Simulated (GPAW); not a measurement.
PbS (honeycomb monolayer), treated twice.

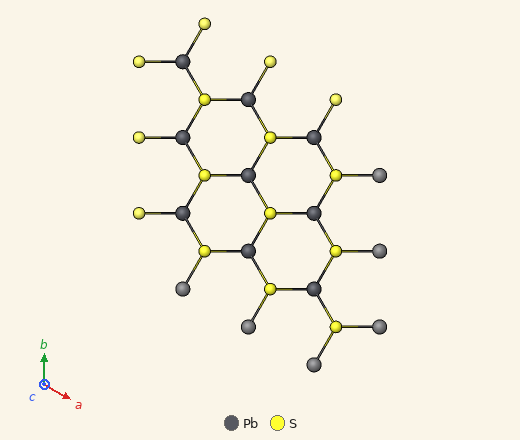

The structure (lead dark grey, sulfur yellow). 3×3×1 cells are drawn. Some periodic images of atoms are drawn too.

The cell holds 2 atoms: 1 Pb and 1 S. Its edges and angles: a = 3.956 Å, b = 3.956 Å, c = 11.400 Å, α = 90.0°, β = 90.0°, γ = 120.0°. Vacuum lies along c.

```
Pb S
1.0
     3.95592    0.00000    0.00000
    -1.97796    3.42592    0.00000
     0.00000    0.00000   11.40000
Pb S
1 1
Direct
  0.33333 0.66667 0.43689
  0.66667 0.33333 0.56308
```

The structure was relaxed with PBE. The runs that relaxed it are not among those shown. Spin-orbit coupling is left out unless a run names it.

The first (GPAW, one-shot HSE06 on PBE, PAW, 6×6×1 mesh, static) moved the gap on the mesh from 2.11 eV to 2.86 eV.

Question: What gap does the second give (GPAW, G0W0 on PBE, PAW, 6×6×1 mesh, 116 bands, screening to 48 eV, full frequency, Hilbert transform)?

3.53 eV, that is +0.67 eV from the first. The hybrid holds a fixed share of exchange, while G0W0 computes the screening of this system.

These stock PAW sets were not made for GW.

In the G0W0 run levels were corrected at 2 k points alone, so a gap called «on the mesh» is the least over those, and an edge elsewhere would be missed.

Wall times in the study that this comes from, which may hold more runs than are used here (GPAW, PbS, 2 atoms, cutoff 450 eV), all on 4 MPI ranks of Arm Neoverse V1, shared host:

| run | level | k-mesh | bands | screening cutoff | frequencies | wall time |
| --- | --- | --- | --- | --- | --- | --- |
| SCF | PBE | 9×9×1 | – | – | – | 6.1 s |
| states at fixed density | PBE | 6×6×1 | 261 | – | – | 76 s |
| G0W0 | PBE | 6×6×1 | 116 | 48 eV | full frequency | 31 s |
| hybrid levels | HSE06 on PBE | 6×6×1 | – | – | – | 3.6 s |

Each time is that of one step. Some steps read the files of earlier runs, which need not all be listed here.

[Paths, hosts, dates, memory and timing lines, banners, echoed tables and standing remarks are left out of the program output.]

[Logs are printed without paths, hosts, clocks, repeated set-up lines and the standing remarks that a program may print on its own settings, such as how far it seeks lower states.]

[Runs of the session that timed out or met a known fault of the program may be left out.]

[Hosts, paths, dates, database ids (printed as entryN), source tags and the programs' standing remarks are cut or masked in the printed files.]
